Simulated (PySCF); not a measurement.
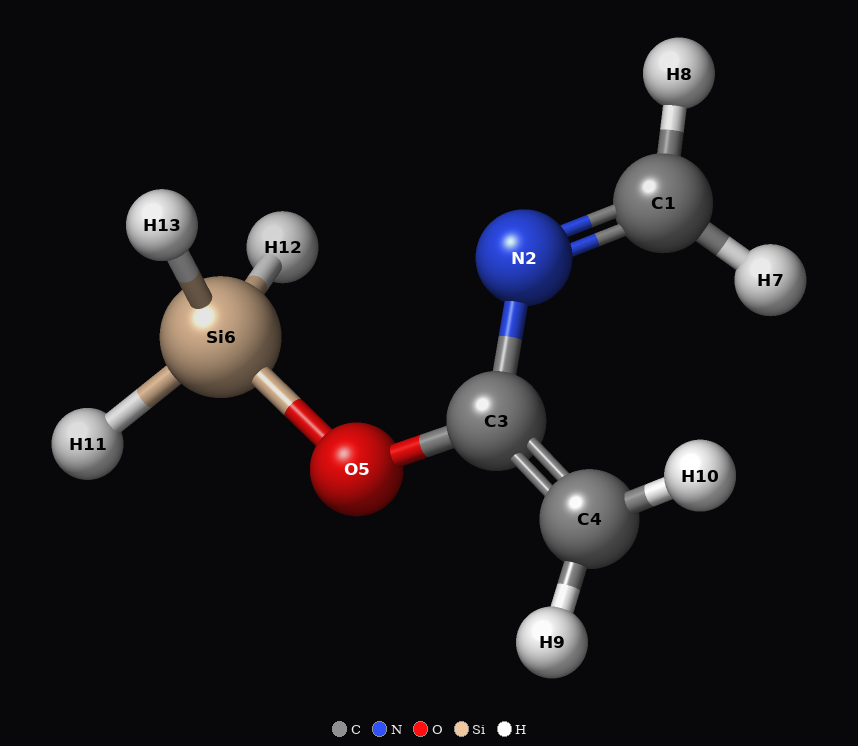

Computed geometry: PBE0-D3(BJ)/def2-SVP optimisation. No frequency run is at hand to confirm it as a minimum. Properties computed with delta-SCF UKS PBE, pcX-2 on the ionised atom, pcseg-1 elsewhere, spin-free X2C (PySCF 2.14.0).

Give the core-electron binding energies (to vacuum; p and d levels without spin–orbit splitting) of C1 1s, N2 1s, C3 1s, C4 1s, O5 1s, Si6 1s, Si6 2p.

```
atom  level  binding energy (eV)
  C1     1s                290.9
  N2     1s                404.6
  C3     1s                292.0
  C4     1s                288.9
  O5     1s                537.4
 Si6     1s               1843.9
 Si6     2p                106.9
```

The PySCF run behind this (13 atoms in its input) needed 33 s of wall time on one thread of Arm Neoverse V2, with a peak memory of 0.61 GiB. The host was shared, so the time is rough.
